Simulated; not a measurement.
**How methods differ on BH5S (B(H2S)H3)**

BH5S has 7 atoms, charge 0, and is taken as a singlet. As SMILES, `[H]B([H])([H])<-S`. Geometry: relaxed at GFN2-xTB.

Quantity: the electronic atomisation energy, in eV. The values are calculated. Electronic energies at fixed atoms, without zero-point motion or spin-orbit coupling.

```csv
level,kind,program,value (eV),less FCI/STO-3G,CPU time (all runs)
HF/STO-3G,Hartree–Fock,unnamed code,22.12,-1.79,0.14 s
B3LYP/STO-3G,global hybrid,unnamed code,27.69,+3.78,1.6 s
r2SCAN0/STO-3G,hybrid meta-GGA,unnamed code,27.42,+3.51,4.3 s
wB97M-V/STO-3G,range-separated hybrid,unnamed code,28.37,+4.46,21 s
B2PLYP/STO-3G,double hybrid,unnamed code,26.31,+2.40,2 s
MP2/STO-3G,perturbation theory,unnamed code,23.62,-0.29,0.16 s
CCSDT(Q)/STO-3G,coupled cluster or CI,unnamed code,23.91,0.00,0.88 s
FCI/STO-3G,exact in the basis,unnamed code,23.91,0.00,11 s
```

FCI/STO-3G is exact within its basis and frozen core, so for wave-function methods in that basis the difference is their error; functionals converge differently with the basis, so for them it is only a difference. The values span 22.12 to 28.37 eV. All rows use very small basis sets, so even the best lies far from the true value. CPU times are rough (shared hosts): they show what a rung costs within a factor of a few.

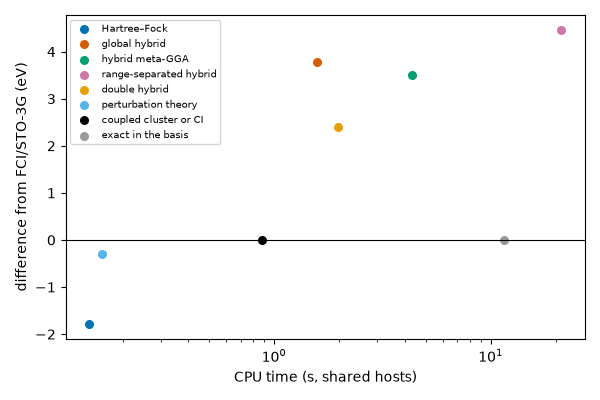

Difference from FCI/STO-3G against processor time, one point a level.

Hardware used for the timed runs behind this: one thread of Arm Neoverse V2. The machines were shared with other jobs. The program was a development build.
